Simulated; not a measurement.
Single-point calculation of Ir

The run: single-point calculation of Ir (Fm-3m, 1 atom in the cell). Method and program: DFT, PBEsol, plane waves, PAW.

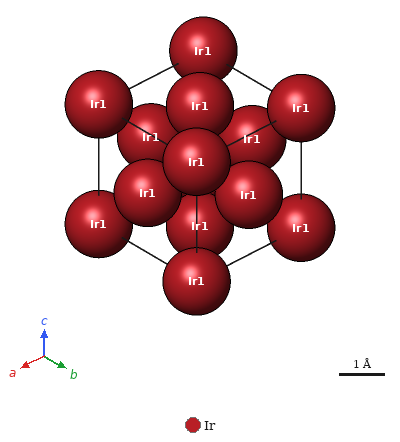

**Figure 1.** The input geometry (spheres-only view of the cell 4 times as large as that of the calculation, set on its symmetry axes, seen at an oblique angle; atoms are numbered from 1 in the order of the input). An atom can appear more than once, as a periodic image.

**Input**
```yaml
crystal:
  lattice:
    - [0.0, 1.6158759752, 1.6158759752]
    - [1.6158759752, 0.0, 1.6158759752]
    - [1.6158759752, 1.6158759752, 0.0]
  atoms:
    - { symbol: Ir, position: [0.0, 0.0, 0.0] }
kpoints:
  mp_grid: { grid: [19, 19, 19] }
scf:
  occupations: { method: fermi_dirac, width: 0.1 }
hamiltonian:
  xc: pbesol
  pseudopotentials: { kind: paw, source: jth }
output:
  forces: true
  stress: true
  eigenvalues: true
  populations: true
```

Machine: 1 thread of Arm Neoverse V1, 24 GiB of memory available, shared host.

Command:
```bash
dft run input.yaml --threads 1 --pin off --max-ram 2048MiB --backend cpu --events-out ev --progress --plain --runs-dir out
```

**Log**
```
Error: inconsistent input (hamiltonian.pseudopotentials.source, hamiltonian.xc, hamiltonian.pseudopotentials.xc_functional): this build's library has no table of `source: jth` for `kind: paw` and the PBEsol files: it has one for `kind: paw` and the PBE files, or for `kind: paw` and the LDA files. Leave `source` out
```

**What the run reported**

```csv
quantity,value
outcome,refused by the program
space group (tolerance 0.01 Å),Fm-3m (225)
```

**What went wrong**

Settings chosen away from the usual ones: hamiltonian.pseudopotentials = {"kind": "paw", "source": "jth"}. The program refused the input: “inconsistent input (hamiltonian.pseudopotentials.source, hamiltonian.xc, hamiltonian.pseudopotentials.xc_functional): this build's library has no table of `source: jth` for `kind: paw` and the PBEsol files: it has one for `kind: paw` and the PBE files, or for `kind: paw` and the LDA files. Leave `source` out”

Time and hardware: the run behind this lasted 0.03 s of wall time on one thread of Arm Neoverse V1. The machine was shared, and the program was a development build.
